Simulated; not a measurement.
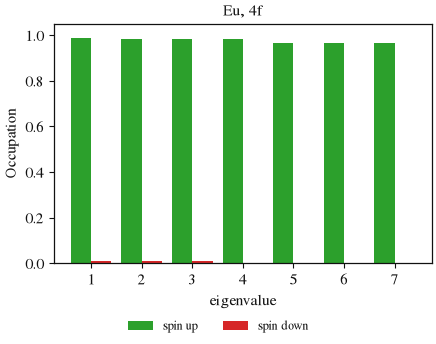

Eigenvalues of the local occupation matrix of the f shell (Löwdin-orthogonalised atomic projectors).

This input was run:

```
crystal:
  lattice:
    - [0.0, 2.98839729, 2.98839729]
    - [2.98839729, 0.0, 2.98839729]
    - [2.98839729, 2.98839729, 0.0]
  atoms:
    - { symbol: Eu, position: [0.5, 0.5, 0.5], spin: 7.0 }
    - { symbol: S, position: [0.0, 0.0, 0.0] }
basis:
  ecutwfc: 420
kpoints:
  mp_grid: { grid: [6, 6, 6] }
hamiltonian:
  xc: pbe
scf:
  occupations: { method: gaussian, width: 0.1 }
  lower_state_search: "off"
output:
  forces: true
  stress: true
  eigenvalues: true
  populations: true
  hubbard: { sites: [{ species: Eu, l: f }] }
magnetization:
  spin_polarized: true
```

Launched with:
```bash
dft run input.yaml --threads 8 --pin off --max-ram 14336MiB --backend cpu --events-out ev --progress --plain --runs-dir out
```

Question: How many states of the shell are filled, counting eigenvalues over 0.6?

Answer: Counting eigenvalues over 0.6 as filled, Eu has 7 filled f states (f⁷), 7 up and 0 down; the eigenvalues sum to 6.9.

The run may have settled in a state above the lowest, so this need not be the ground state. The k mesh is coarse for this system. Spin-orbit coupling is left out, which matters for Eu. Open shells can settle in several states, and this one need not be the lowest.

Time and hardware: the PBE single point behind this (2 atoms in its input) took 0.9 s (wall time) on 8 threads of Arm Neoverse V2, with a peak memory of 0.36 GiB. The host was shared, and the program was a development build.
